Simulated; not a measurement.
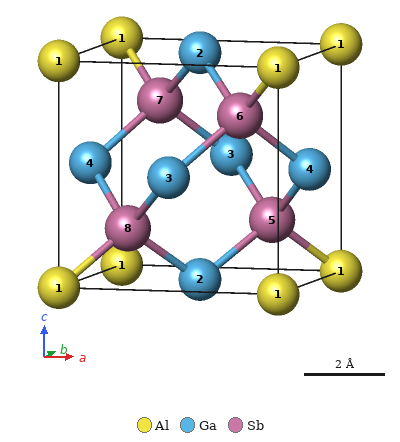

*The structure as given in the input (ball-and-stick view of the cell of the calculation, seen slightly off an axis; atoms are numbered from 1 in the order of the input). An atom can appear more than once, as a periodic image.*

Run report: AlGa₃Sb₄, geometry relaxation (part 1 of 2)

The run: geometry relaxation of AlGa₃Sb₄ (8 atoms in the cell). Method and program: DFT PBEsol, scalar-relativistic, plane waves, PAW, no spin polarisation.

Figures and captions count atoms from 1; the log counts them from 0 in places.

### Input file
```yaml
crystal:
  lattice:
    - [5.7337330051, 0.0, 0.0]
    - [0.0, 5.7337330051, 0.0]
    - [0.0, 0.0, 5.7337330051]
  atoms:
    - { symbol: Al, position: [0.0, 0.0, 0.0] }
    - { symbol: Ga, position: [0.5, 0.5, 0.0] }
    - { symbol: Ga, position: [0.5, 0.0, 0.5] }
    - { symbol: Ga, position: [0.0, 0.5, 0.5] }
    - { symbol: Sb, position: [0.75571442, 0.75571442, 0.24428558] }
    - { symbol: Sb, position: [0.75571442, 0.24428558, 0.75571442] }
    - { symbol: Sb, position: [0.24428558, 0.75571442, 0.75571442] }
    - { symbol: Sb, position: [0.24428558, 0.24428558, 0.24428558] }
basis:
  ecutwfc: 420
kpoints:
  mp_grid: { grid: [4, 4, 4] }
hamiltonian:
  xc: pbesol
scf:
  occupations: { method: gaussian, width: 0.1 }
output:
  forces: true
  stress: true
  eigenvalues: true
relax:
  adjacent_minimum: "off"
  f_tol: 0.05
  max_steps: 80
  cell: { stress_tol: 0.5 }
```

Machine: 4 threads of Intel Xeon (Sapphire Rapids), 32 GiB of memory available, shared host.

Command:
```bash
dft run input.yaml --threads 4 --pin off --max-ram 12288MiB --backend cpu --events-out ev --progress --plain --runs-dir out
```

### The program's output
```
Engine: dft, x86_64-unknown-linux-gnu
Pseudopotentials: kind: paw
Pseudopotential: Al, paw, valence charge 3, recommended cutoff 420 eV (normal), Al.paw
Pseudopotential: Ga, paw, valence charge 13, recommended cutoff 420 eV (normal), Ga.paw
Pseudopotential: Sb, paw, valence charge 15, recommended cutoff 420 eV (normal), Sb.paw
Functional definition: PBEsol
  exchange = pbesol_x
  correlation = pbesol_c
Crystal: 8 atoms, lattice volume = 188.500 Å³
Basis set: ecut = 420 eV, 3743 PW (Γ), exchange–correlation on 80×80×80 points (8 copies of the dense FFT grid, shifted against one another)
Bands: 62, of which v1, the nominal top of the filled ones, is band 51 counted from 1 (50 counted from 0)
Symmetry: 24 space group operations
Space group: P-43m (ITA 215), of the structure as read, at distance tolerance 5.7e-5 Å
k-points: 10 of 64 (time reversal used)
Non-local potential: Al, projectors of the file, l = 0: 2, l = 1: 2, l = 2: 1
Non-local potential: Ga, projectors of the file, l = 0: 2, l = 1: 2, l = 2: 3, l = 3: 1
Non-local potential: Sb, projectors of the file, l = 0: 2, l = 1: 2, l = 2: 2, l = 3: 2
PAW form: soft (Blöchl's): semilocal exchange-correlation on the pseudo side does not see the compensation charge
PAW frozen core: Al, regenerated for the run's functional, and the local potential with it (the file was generated under x = pbe(κ = 0.804, μ = 0.2195149727645171), c = pbe(β = 0.06672455060314922))
PAW frozen core: Ga, regenerated for the run's functional, and the local potential with it (the file was generated under x = pbe(κ = 0.804, μ = 0.2195149727645171), c = pbe(β = 0.06672455060314922))
PAW frozen core: Sb, regenerated for the run's functional, and the local potential with it (the file was generated under x = pbe(κ = 0.804, μ = 0.2195149727645171), c = pbe(β = 0.06672455060314922))
PAW one-centre angular grid: Al, 110 points (default); XC on 64 Gauss nodes
PAW one-centre angular grid: Ga, 590 points (default); XC on 64 Gauss nodes
PAW one-centre angular grid: Sb, 590 points (default); XC on 64 Gauss nodes
Initial density: superposition of atomic densities (neutral atoms: chi_scale 0, normalization atom), corrected by the library's trained network
Initial wavefunctions: pseudopotential atomic-orbital guess
Functional: x = pbesol(κ = 0.804, μ = 0.12345679012345678), c = pbesol(β = 0.046)
SCF iter   1: F=—  HF=-37385.545209 eV  |F-HF|=—  |Δ(HF+E_count)|=         —  Δρ=2.89e-3  dr2=1.43e-2  ethr=1.77e-3  ⟨swp⟩=9.1  Hψ=2864  notcnv=0
preconditioner: auto → Resta (q_TF=auto, 2.463 Å⁻¹)  ε∞=3.5  [insulator: Δε(μ)=0.423 eV  Ē_g=13.579 eV  σ=0.100 eV  W_gap=1.00  n_scr=56 (ndim 8)  ℏωp=21.3 eV  f_vac=0.025  D(μ)=0.01/eV (n_scr^D=0)  ε∞_Penn≈3.5]
SCF iter   2: F=—  HF=-37385.539160 eV  |F-HF|=—  |Δ(HF+E_count)|=   6.05e-3  Δρ=1.51e-3  dr2=4.44e-3  ethr=1.40e-5  ⟨swp⟩=2.0  Hψ=1033  notcnv=0  defer=1
SCF iter   3: F=—  HF=-37385.538920 eV  |F-HF|=—  |Δ(HF+E_count)|=   2.40e-4  Δρ=5.42e-4  dr2=6.60e-4  ethr=4.36e-6  ⟨swp⟩=2.0  Hψ=1083  notcnv=0  defer=1
SCF iter   4: F=—  HF=-37385.538735 eV  |F-HF|=—  |Δ(HF+E_count)|=   1.85e-4  Δρ=2.18e-4  dr2=1.32e-4  ethr=6.47e-7  ⟨swp⟩=2.1  Hψ=882  notcnv=0  defer=1
SCF iter   5: F=—  HF=-37385.538804 eV  |F-HF|=—  |Δ(HF+E_count)|=   6.86e-5  Δρ=1.02e-4  dr2=3.30e-5  ethr=1.29e-7  ⟨swp⟩=2.0  Hψ=1083  notcnv=0  defer=1
SCF iter   6: F=—  HF=-37385.538765 eV  |F-HF|=—  |Δ(HF+E_count)|=   3.87e-5  Δρ=2.74e-5  dr2=2.07e-6  ethr=3.24e-8  ⟨swp⟩=2.3  Hψ=1030  notcnv=0  defer=1
SCF iter   7: F=—  HF=-37385.538767 eV  |F-HF|=—  |Δ(HF+E_count)|=   1.57e-6  Δρ=7.96e-6  dr2=1.30e-7  ethr=2.02e-9  ⟨swp⟩=2.0  Hψ=1034  notcnv=0  defer=1
SCF iter   8: F=-37385.538767 eV  HF=-37385.538767 eV  |F-HF|=1.86e-9  |Δ(HF+E_count)|=   1.06e-8  Δρ=1.91e-6  dr2=1.17e-8  ethr=9.80e-11  ⟨swp⟩=9.4  Hψ=2409  notcnv=0
SCF 1 converged in 8 iterations: F = -37385.538767 eV  dr2 = 1.17e-8
  greatest PAW one-centre occupation: 0.996 electrons in one spin orbital (limit 2), on the Sb atom at site 4 (counted from 0), in its partial waves of l = 2
relax step   1: F+E_penalty+E_count = -37385.53876686 eV  Δ(F+E_penalty+E_count) = +0.000e0 eV  max|allowed force component| = 6.859e-1 eV/Å  Δτ_max = 0.0000 Å  P = +16.411 GPa  Ω = 188.500 Å³  (8 SCF iters, dr2 threshold 1.00e-7 eV, accepted)
Crystal: 8 atoms, lattice volume = 217.434 Å³
Basis set: ecut = 420 eV, 4169 PW (Γ), exchange–correlation on 80×80×80 points (8 copies of the dense FFT grid, shifted against one another)
Initial density: handed on by an earlier stage of this run
Initial wavefunctions: those handed on with the density
iter 1 solved again at ethr=1.14e-4 eV; its pass at ethr=3.10e-3 eV (dr2=1.16e-1 eV) is discarded
SCF iter   1: F=—  HF=-37387.311018 eV  |F-HF|=—  |Δ(HF+E_count)|=         —  Δρ=6.32e-3  dr2=1.17e-1  ethr=1.14e-4  ⟨swp⟩=1.0  Hψ=3608  notcnv=0
preconditioner: auto → Resta (q_TF=auto, 2.405 Å⁻¹)  ε∞=3.3  [insulator: Δε(μ)=0.504 eV  Ē_g=13.076 eV  σ=0.100 eV  W_gap=1.00  n_scr=56 (ndim 8)  ℏωp=19.8 eV  f_vac=0.071  D(μ)=0.00/eV (n_scr^D=0)  ε∞_Penn≈3.3]
SCF iter   2: F=—  HF=-37387.295963 eV  |F-HF|=—  |Δ(HF+E_count)|=   1.51e-2  Δρ=3.51e-3  dr2=3.43e-2  ethr=1.14e-4  ⟨swp⟩=2.0  Hψ=716  notcnv=0
SCF iter   3: F=—  HF=-37387.297107 eV  |F-HF|=—  |Δ(HF+E_count)|=   1.14e-3  Δρ=7.79e-4  dr2=2.35e-3  ethr=3.36e-5  ⟨swp⟩=2.0  Hψ=736  notcnv=0
SCF iter   4: F=—  HF=-37387.298326 eV  |F-HF|=—  |Δ(HF+E_count)|=   1.22e-3  Δρ=2.73e-4  dr2=1.83e-4  ethr=2.30e-6  ⟨swp⟩=2.0  Hψ=930  notcnv=0
SCF iter   5: F=—  HF=-37387.298389 eV  |F-HF|=—  |Δ(HF+E_count)|=   6.36e-5  Δρ=1.87e-4  dr2=4.65e-5  ethr=1.80e-7  ⟨swp⟩=3.1  Hψ=1247  notcnv=0
SCF iter   6: F=—  HF=-37387.298356 eV  |F-HF|=—  |Δ(HF+E_count)|=   3.32e-5  Δρ=3.92e-5  dr2=2.99e-6  ethr=4.56e-8  ⟨swp⟩=2.0  Hψ=930  notcnv=0
SCF iter   7: F=-37387.298362 eV  HF=-37387.298362 eV  |F-HF|=2.79e-7  |Δ(HF+E_count)|=   5.99e-6  Δρ=7.78e-6  dr2=1.23e-7  ethr=7.84e-10  ⟨swp⟩=9.1  Hψ=3081  notcnv=0
SCF 2 converged in 7 iterations: F = -37387.298362 eV  dr2 = 1.23e-7
relax step   2: F+E_penalty+E_count = -37387.29836249 eV  Δ(F+E_penalty+E_count) = -1.760e0 eV  max|allowed force component| = 3.954e-2 eV/Å  Δτ_max = 0.0597 Å  P = +3.191 GPa  Ω = 217.434 Å³  energy of the carried Pulay correction = -7.337e-3 eV  (7 SCF iters, dr2 threshold 8.00e-7 eV, accepted)
Crystal: 8 atoms, lattice volume = 226.011 Å³
Basis set: ecut = 420 eV, 4385 PW (Γ), exchange–correlation on 80×80×80 points (8 copies of the dense FFT grid, shifted against one another)
iter 1 solved again at ethr=5.28e-6 eV; its pass at ethr=3.10e-3 eV (dr2=5.39e-3 eV) is discarded
SCF iter   1: F=—  HF=-37387.400758 eV  |F-HF|=—  |Δ(HF+E_count)|=         —  Δρ=1.34e-3  dr2=5.39e-3  ethr=5.28e-6  ⟨swp⟩=2.4  Hψ=3415  notcnv=0
preconditioner: auto → Resta (q_TF=auto, 2.389 Å⁻¹)  ε∞=3.3  [insulator: Δε(μ)=0.385 eV  Ē_g=12.911 eV  σ=0.100 eV  W_gap=0.99  n_scr=56 (ndim 8)  ℏωp=19.4 eV  f_vac=0.054  D(μ)=0.02/eV (n_scr^D=0)  ε∞_Penn≈3.3]
SCF iter   2: F=—  HF=-37387.400295 eV  |F-HF|=—  |Δ(HF+E_count)|=   4.63e-4  Δρ=8.17e-4  dr2=2.10e-3  ethr=5.28e-6  ⟨swp⟩=1.0  Hψ=620  notcnv=0
SCF iter   3: F=—  HF=-37387.400312 eV  |F-HF|=—  |Δ(HF+E_count)|=   1.72e-5  Δρ=1.37e-4  dr2=6.10e-5  ethr=2.06e-6  ⟨swp⟩=2.0  Hψ=779  notcnv=0
SCF iter   4: F=—  HF=-37387.400284 eV  |F-HF|=—  |Δ(HF+E_count)|=   2.79e-5  Δρ=7.58e-5  dr2=1.15e-5  ethr=5.98e-8  ⟨swp⟩=2.0  Hψ=933  notcnv=0
SCF iter   5: F=—  HF=-37387.400283 eV  |F-HF|=—  |Δ(HF+E_count)|=   1.80e-6  Δρ=3.18e-5  dr2=2.67e-6  ethr=1.13e-8  ⟨swp⟩=3.0  Hψ=1013  notcnv=0
SCF iter   6: F=-37387.400284 eV  HF=-37387.400284 eV  |F-HF|=2.80e-7  |Δ(HF+E_count)|=   1.07e-6  Δρ=9.06e-6  dr2=1.74e-7  ethr=7.84e-10  ⟨swp⟩=8.2  Hψ=3129  notcnv=0
SCF 3 converged in 6 iterations: F = -37387.400284 eV  dr2 = 1.74e-7
  greatest PAW one-centre occupation: 0.996 electrons in one spin orbital (limit 2), on the Sb atom at site 7 (counted from 0), in its partial waves of l = 2
relax step   3: F+E_penalty+E_count = -37387.40028391 eV  Δ(F+E_penalty+E_count) = -1.019e-1 eV  max|allowed force component| = 3.176e-2 eV/Å  Δτ_max = 0.0002 Å  P = +0.768 GPa  Ω = 226.011 Å³  energy of the carried Pulay correction = -9.317e-3 eV  (6 SCF iters, dr2 threshold 8.00e-7 eV, accepted)
Crystal: 8 atoms, lattice volume = 228.860 Å³
Basis set: ecut = 420 eV, 4457 PW (Γ), exchange–correlation on 80×80×80 points (8 copies of the dense FFT grid, shifted against one another)
iter 1 solved again at ethr=6.91e-7 eV; its pass at ethr=3.10e-3 eV (dr2=7.05e-4 eV) is discarded
SCF iter   1: F=—  HF=-37387.407598 eV  |F-HF|=—  |Δ(HF+E_count)|=         —  Δρ=4.65e-4  dr2=6.28e-4  ethr=6.91e-7  ⟨swp⟩=2.8  Hψ=3345  notcnv=0
preconditioner: auto → Resta (q_TF=auto, 2.384 Å⁻¹)  ε∞=3.3  [insulator: Δε(μ)=0.300 eV  Ē_g=12.870 eV  σ=0.100 eV  W_gap=0.96  n_scr=56 (ndim 8)  ℏωp=19.3 eV  f_vac=0.051  D(μ)=0.07/eV (n_scr^D=0)  ε∞_Penn≈3.3]
SCF iter   2: F=—  HF=-37387.407452 eV  |F-HF|=—  |Δ(HF+E_count)|=   1.46e-4  Δρ=2.72e-4  dr2=2.24e-4  ethr=6.15e-7  ⟨swp⟩=1.7  Hψ=635  notcnv=0
SCF iter   3: F=—  HF=-37387.407452 eV  |F-HF|=—  |Δ(HF+E_count)|=   2.13e-7  Δρ=5.90e-5  dr2=1.07e-5  ethr=2.19e-7  ⟨swp⟩=2.0  Hψ=779  notcnv=0
SCF iter   4: F=—  HF=-37387.407456 eV  |F-HF|=—  |Δ(HF+E_count)|=   3.53e-6  Δρ=4.14e-5  dr2=3.42e-6  ethr=1.05e-8  ⟨swp⟩=3.1  Hψ=1142  notcnv=0
SCF iter   5: F=-37387.407455 eV  HF=-37387.407455 eV  |F-HF|=3.86e-7  |Δ(HF+E_count)|=   1.19e-6  Δρ=1.24e-5  dr2=4.24e-7  ethr=7.84e-10  ⟨swp⟩=5.6  Hψ=3071  notcnv=0
SCF 4 converged in 5 iterations: F = -37387.407455 eV  dr2 = 4.24e-7
  greatest PAW one-centre occupation: 0.996 electrons in one spin orbital (limit 2), on the Sb atom at site 5 (counted from 0), in its partial waves of l = 2
relax step   4: F+E_penalty+E_count = -37387.40745516 eV  Δ(F+E_penalty+E_count) = -7.171e-3 eV  max|allowed force component| = 3.363e-4 eV/Å  Δτ_max = 0.0043 Å  P = +0.062 GPa  Ω = 228.860 Å³  energy of the carried Pulay correction = -9.957e-3 eV  (5 SCF iters, dr2 threshold 8.00e-7 eV, accepted)
Basis set: ecut = 420 eV, 4457 PW (Γ), exchange–correlation on 90×90×90 points (8 copies of the dense FFT grid, shifted against one another)
Initial wavefunctions: pseudopotential atomic-orbital guess (no wavefunctions were taken with the density)
iter 1 solved again at ethr=9.68e-7 eV; its pass at ethr=3.10e-3 eV (dr2=9.88e-4 eV) is discarded
SCF iter   1: F=—  HF=-37387.396702 eV  |F-HF|=—  |Δ(HF+E_count)|=         —  Δρ=1.17e-3  dr2=1.02e-4  ethr=9.68e-7  ⟨swp⟩=3.4  Hψ=4005  notcnv=0
preconditioner: auto → Resta (q_TF=auto, 2.384 Å⁻¹)  ε∞=3.3  [insulator: Δε(μ)=0.302 eV  Ē_g=12.876 eV  σ=0.100 eV  W_gap=0.96  n_scr=56 (ndim 8)  ℏωp=19.3 eV  f_vac=0.049  D(μ)=0.06/eV (n_scr^D=0)  ε∞_Penn≈3.3]
SCF iter   2: F=—  HF=-37387.415489 eV  |F-HF|=—  |Δ(HF+E_count)|=   1.88e-2  Δρ=5.93e-4  dr2=2.01e-5  ethr=9.98e-8  ⟨swp⟩=3.0  Hψ=924  notcnv=0
SCF iter   3: F=—  HF=-37387.421004 eV  |F-HF|=—  |Δ(HF+E_count)|=   5.52e-3  Δρ=1.47e-4  dr2=3.21e-6  ethr=1.97e-8  ⟨swp⟩=2.1  Hψ=934  notcnv=0
SCF iter   4: F=—  HF=-37387.421274 eV  |F-HF|=—  |Δ(HF+E_count)|=   2.69e-4  Δρ=4.01e-5  dr2=1.00e-6  ethr=3.15e-9  ⟨swp⟩=2.0  Hψ=929  notcnv=0
SCF iter   5: F=—  HF=-37387.421291 eV  |F-HF|=—  |Δ(HF+E_count)|=   1.76e-5  Δρ=1.77e-5  dr2=3.64e-7  ethr=9.85e-10  ⟨swp⟩=2.0  Hψ=874  notcnv=0
SCF iter   6: F=—  HF=-37387.421295 eV  |F-HF|=—  |Δ(HF+E_count)|=   3.70e-6  Δρ=4.92e-6  dr2=7.89e-8  ethr=3.57e-10  ⟨swp⟩=2.0  Hψ=919  notcnv=0
SCF iter   7: F=-37387.421295 eV  HF=-37387.421295 eV  |F-HF|=3.75e-9  |Δ(HF+E_count)|=   2.09e-7  Δρ=9.91e-7  dr2=5.09e-9  ethr=7.84e-12  ⟨swp⟩=4.2  Hψ=2459  notcnv=0
SCF 5 converged in 7 iterations: F = -37387.421295 eV  dr2 = 5.09e-9
relax step   5: F+E_penalty+E_count = -37387.42129516 eV  Δ(F+E_penalty+E_count) = -1.384e-2 eV  max|allowed force component| = 6.320e-4 eV/Å  Δτ_max = 0.0000 Å  P = +0.139 GPa  Ω = 228.860 Å³  stress off target by 1.39e-1 GPa  SCF on the basis re-selected at this cell (its energy is not comparable with the rows above)  (7 SCF iters)
```

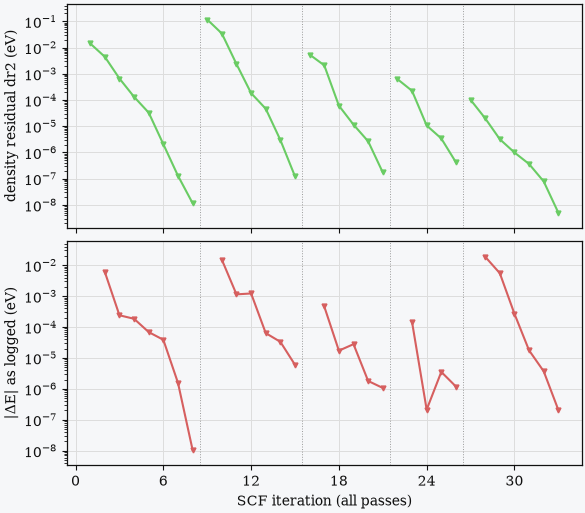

*Convergence of the self-consistent field: density residual dr2 and size of the energy change against the SCF iteration. The dotted lines part the SCF passes of the relaxation: geometry steps, rejected trials and re-solves on a re-selected basis.*

The 5 passes take 5 to 8 iterations each, 33 in all.

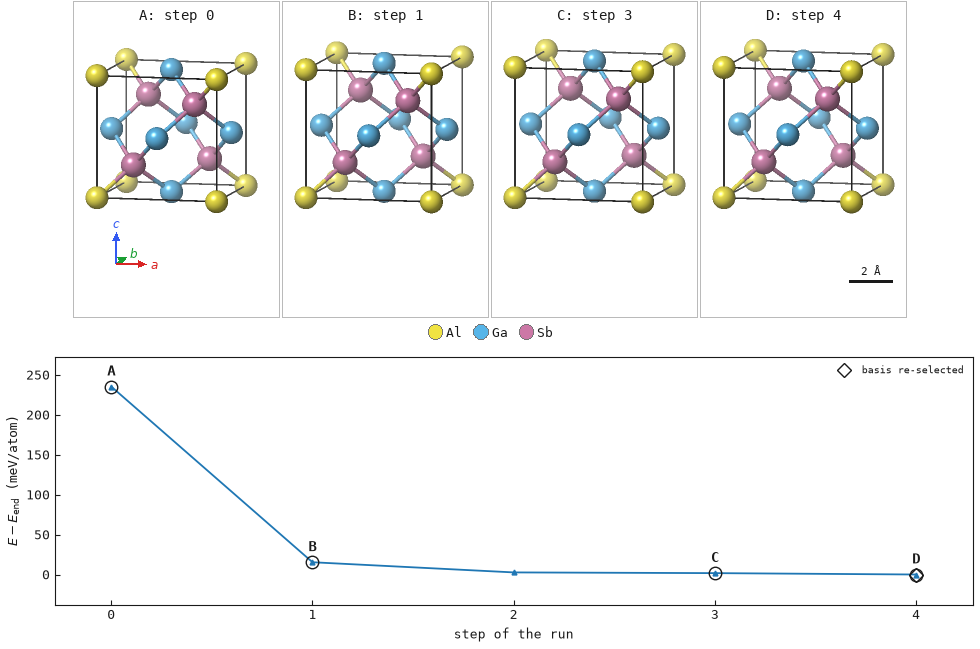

*Frames of the relaxation (ball-and-stick view of the cell of the calculation, seen slightly off an axis) above the curves, on which the letters mark them (the first geometry is step 0 here and step 1 in the log).*

Time and hardware: the PBEsol cell relaxation behind this (8 atoms in its input) needed 19 s on 4 threads of Intel Xeon Platinum 8488C (Sapphire Rapids). The machine was shared, so the time is rough. The program was a development build.
